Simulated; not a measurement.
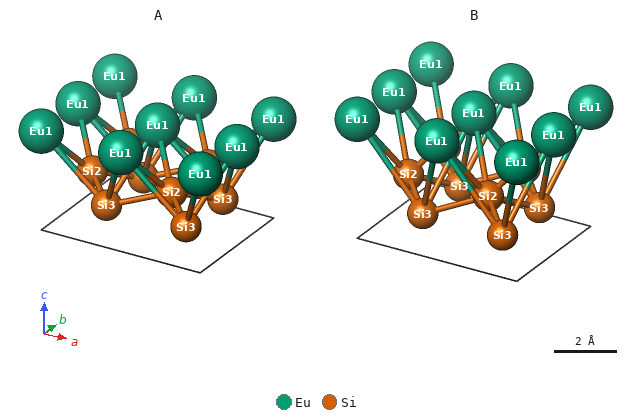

Two geometries of a slab of composition EuSi2 (coarse preliminary run), drawn at one scale. One is the start of a relaxation, the other its converged end. Style: ball-and-stick. Shown: the 2 × 2 repeat of the cell, outlined in the plane, without the vacuum, slightly off an axis.

Computed with DFT PBE+U+D3(BJ), scalar-relativistic, plane waves, PAW. (plane-wave cutoff 420 eV; k-point mesh 6 × 6 × 1; occupations gaussian; smearing width 0.1 eV; U Eu 6.0 eV; collinear spin; cell and atoms relaxed; force threshold 0.05 eV/Å; at most 80 steps)

Q: Which one is relaxed?

A: Structure B is the relaxed one. The largest move relative to the cell and the layer's centre is that of Eu1, 0.40 Å along the normal (+c). Largest moves by element: Eu 0.40 Å, Si 0.28 Å. In the plane the drawn cell goes a 7.700 → 7.728 Å (+0.4 %), b 7.700 → 7.728 Å (+0.4 %). Near-neighbour distances that change, for instance: Eu1–Si3 3.199 → 3.717 Å, Eu1–Si2 2.798 → 3.142 Å, Si2–Si3 2.302 → 2.357 Å. Among the angles between lasting bonds that change: Si2–Eu1–Si3 96.6° → 82.1°, Eu1–Si3–Eu1 74.0° → 62.6°, Si3–Eu1–Si3 74.0° → 62.6°. The energy falls by 0.499 eV per cell of the calculation in 6 accepted moves (7 points after the start). The largest force component goes from 2 to 0.0018 eV/Å. At 1 point the geometry stayed and the basis and grid were re-selected for the new cell (energy shift of 0.2 meV per cell of the calculation at most each time). Cost: 42 s on 4 threads of Intel(R) Xeon(R) Platinum 8259CL CPU @ 2.50GHz (Skylake/Cascade Lake), with other jobs on the host, peak memory 0.84 GiB.
